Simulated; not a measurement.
# C4H8S2 (1,3-dithiane): BHLYP/6-31G(d) (spherical functions)

Aim: the vertical singlet–triplet gap of C4H8S2 (1,3-dithiane) at BHLYP/6-31G* (spherical functions), from 2 runs. 

The results are computed with an electronic-structure code.

32 further runs of the same task are left out: 32 set aside as unsound or not needed. Runs told in other sessions of the task aren't counted.

### Step 1. The system as given

C4H8S2: 14 atoms, total charge 0, spin state singlet. SMILES: `C1CSCSC1`. The coordinates come from a PBE0-D4/def2-TZVP relaxation. The six-membered ring is boat-like, not the chair, which as a rule lies lower.

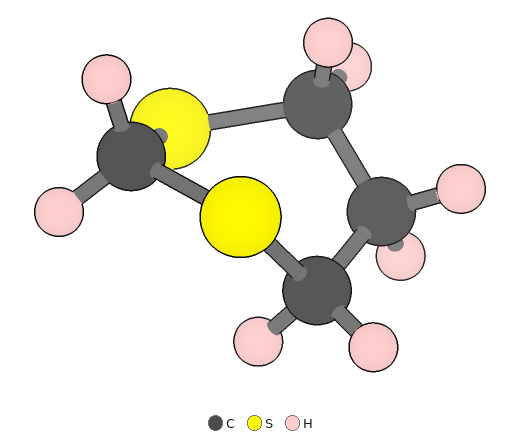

The structure, seen from a chosen angle (carbon dark grey, sulfur yellow, hydrogen pink).

### Step 2. A single-point energy at BHLYP/6-31G(d) (spherical functions)

The input, in.yaml:

```yaml
crystal:
  periodic: [false, false, false]
  atoms:
    - symbol: C
      position_ang: [0.200700, 1.300440, 0.332340]
    - symbol: C
      position_ang: [-0.573850, 0.859700, -0.905910]
    - symbol: S
      position_ang: [0.162040, -0.585950, -1.695790]
    - symbol: C
      position_ang: [-0.284080, -1.847070, -0.472420]
    - symbol: S
      position_ang: [-0.446170, -1.239960, 1.227590]
    - symbol: C
      position_ang: [0.725270, 0.130620, 1.159440]
    - symbol: H
      position_ang: [-0.457220, 1.922660, 0.947630]
    - symbol: H
      position_ang: [1.051620, 1.921570, 0.034450]
    - symbol: H
      position_ang: [-0.586050, 1.643760, -1.664650]
    - symbol: H
      position_ang: [-1.610780, 0.626060, -0.660090]
    - symbol: H
      position_ang: [0.491120, -2.613000, -0.533970]
    - symbol: H
      position_ang: [-1.244620, -2.301280, -0.722250]
    - symbol: H
      position_ang: [0.903460, 0.426390, 2.194490]
    - symbol: H
      position_ang: [1.668560, -0.243920, 0.759150]
basis:
  gaussian:
    orbitals: 6-31G_st_-spherical.json
hamiltonian:
  xc: {name: BHLYP}
output:
  orbitals: {seedname: orbitals}
accuracy: high
```

The basis set 6-31G* is read from a file made from the Basis Set Exchange's data (not shown).

The run is started by

```
dft run in.yaml --threads 1 --pin off --max-ram 3480MiB --events-out events.jsonl --progress --plain --runs-dir runs
```

Log:

```text
Warning: RAYON_NUM_THREADS=1 ignored (pool sized by the plan → 1); use --threads N
Functional definition: BHLYP
  name "BHLYP"
  parameter a = 0.5
  exchange = (1 - a)*b88_x + a*exact_x
  correlation = lyp_c
2730 factors; integrals over basis functions are off by at most 4.1e-9 eV
mean field evaluation 1: about -25941.5606 eV, gradient 3.3e1 eV
mean field evaluation 2: about -25942.3311 eV, gradient 2.9e1 eV
mean field evaluation 4: about -25944.3182 eV, gradient 6.4e-1 eV
mean field evaluation 8: about -25945.1850 eV, gradient 2.2e-1 eV
mean field evaluation 16: about -25945.1853 eV, gradient 3.9e-5 eV
mean field -25945.18529613 eV, -953.4679733545 hartree, gradient 1.8e-8 eV, S^2 0.000000; 0 other end points of the search recorded, 0 dependent functions left out
reference -25945.18532234 eV, -953.4679743178 hartree; 32, 32 occupied and 76, 76 virtual orbitals, 2730 factors
Total energy: -25945.18532234 eV, -953.4679743178 hartree
```

Run time: 21 s. Hardware: 1 thread of Arm Neoverse V1, shared host; peak memory 0.5 GiB.

### Step 3. The triplet

The input, job.yaml:

```yaml
crystal:
  periodic: [false, false, false]
  atoms:
    - {symbol: C, position_ang: [0.200700, 1.300440, 0.332340]}
    - {symbol: C, position_ang: [-0.573850, 0.859700, -0.905910]}
    - {symbol: S, position_ang: [0.162040, -0.585950, -1.695790]}
    - {symbol: C, position_ang: [-0.284080, -1.847070, -0.472420]}
    - {symbol: S, position_ang: [-0.446170, -1.239960, 1.227590]}
    - {symbol: C, position_ang: [0.725270, 0.130620, 1.159440]}
    - {symbol: H, position_ang: [-0.457220, 1.922660, 0.947630]}
    - {symbol: H, position_ang: [1.051620, 1.921570, 0.034450]}
    - {symbol: H, position_ang: [-0.586050, 1.643760, -1.664650]}
    - {symbol: H, position_ang: [-1.610780, 0.626060, -0.660090]}
    - {symbol: H, position_ang: [0.491120, -2.613000, -0.533970]}
    - {symbol: H, position_ang: [-1.244620, -2.301280, -0.722250]}
    - {symbol: H, position_ang: [0.903460, 0.426390, 2.194490]}
    - {symbol: H, position_ang: [1.668560, -0.243920, 0.759150]}
basis:
  gaussian:
    orbitals: 6-31G_st_-spherical.json
total_charge: 0
magnetization:
  spin_polarized: true
  initial_magnetization: 2
hamiltonian:
  xc: {name: BHLYP}
accuracy: high
output: {orbitals: {seedname: orbitals}}
```

The basis set 6-31G* is read from a file made from the Basis Set Exchange's data (not shown).

The run is started by

```
dft run job.yaml --threads 1 --pin off --max-ram 3480MiB --events-out events.jsonl --progress --plain --runs-dir runs
```

Log:

```text
Warning: RAYON_NUM_THREADS=1 ignored (pool sized by the plan → 1); use --threads N
[... 5 set-up lines as earlier in the session ...]
2730 factors; integrals over basis functions are off by at most 4.1e-9 eV
mean field evaluation 1: about -25936.6954 eV, gradient 2.5e1 eV
mean field evaluation 2: about -25937.5854 eV, gradient 2.2e1 eV
mean field evaluation 4: about -25939.9398 eV, gradient 6.3e-1 eV
mean field evaluation 8: about -25939.9420 eV, gradient 6.3e-2 eV
mean field evaluation 16: about -25939.9422 eV, gradient 9.7e-4 eV
mean field evaluation 32: about -25939.3445 eV, gradient 5.5e0 eV
mean field -25940.08987760 eV, -953.2807201775 hartree, gradient 3.6e-8 eV, S^2 2.011110; 2 other end points of the search recorded, 0 dependent functions left out
reference -25940.08990420 eV, -953.2807211549 hartree; 33, 31 occupied and 75, 77 virtual orbitals, 2730 factors
Total energy: -25940.08990420 eV, -953.2807211549 hartree
```

It took 40 s on 1 thread of Arm Neoverse V1, shared host; peak memory 0.72 GiB.

### Step 4. What came out

Level: BHLYP/6-31G* (spherical functions).

| quantity | value |
| --- | --- |
| singlet: total energy | -953.46797 Eh |
| singlet: HOMO energy | -7.21 eV |
| singlet: LUMO energy | 1.66 eV |
| singlet: HOMO–LUMO gap | 8.87 eV |
| triplet: total energy | -953.28072 Eh |
| triplet: HOMO energy (highest over α and β) | -2.32 eV |
| triplet: ⟨S²⟩ | 2.011 |
| vertical energy of the triplet above the singlet | 5.095 eV |

At this shape the triplet lies 5.10 eV (118 kcal/mol) above the singlet.
